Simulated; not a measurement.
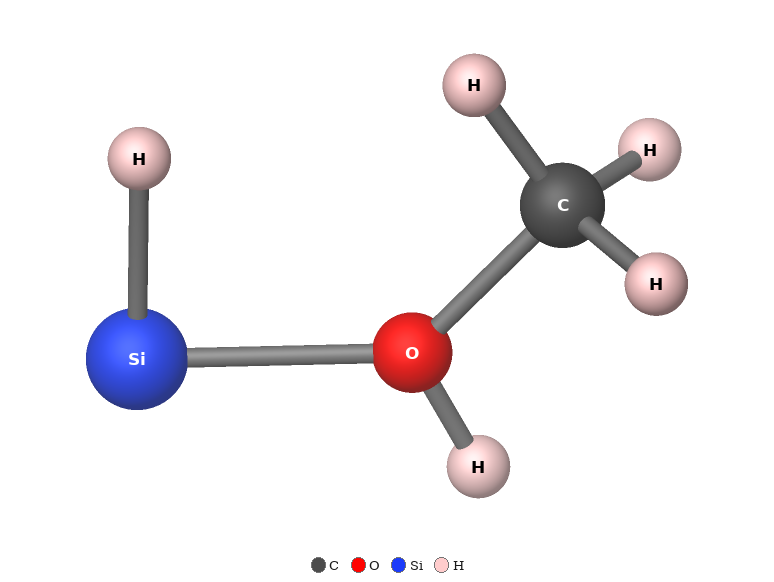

The species has charge +1 and is a spin singlet. Computed geometry: PBE0-D4/def2-TZVP optimisation. No frequency run is at hand to confirm it as a minimum. Properties computed with RKS PBE0-D4/def2-TZVPP.

**What is the dispersion correction?**

−8.1 kJ/mol.

**Give the HOMO energy (Kohn–Sham orbital) at this level.**

−12.83 eV.

**Give the LUMO energy (Kohn–Sham orbital) at this level.**

−8.02 eV.

Cost: a run of the PBE0-D4/def2-TZVPP calculation behind this (8 atoms in its input) needed 6 s (wall time) on 2 threads of AMD EPYC. The host was shared with other jobs. The program was a development build.
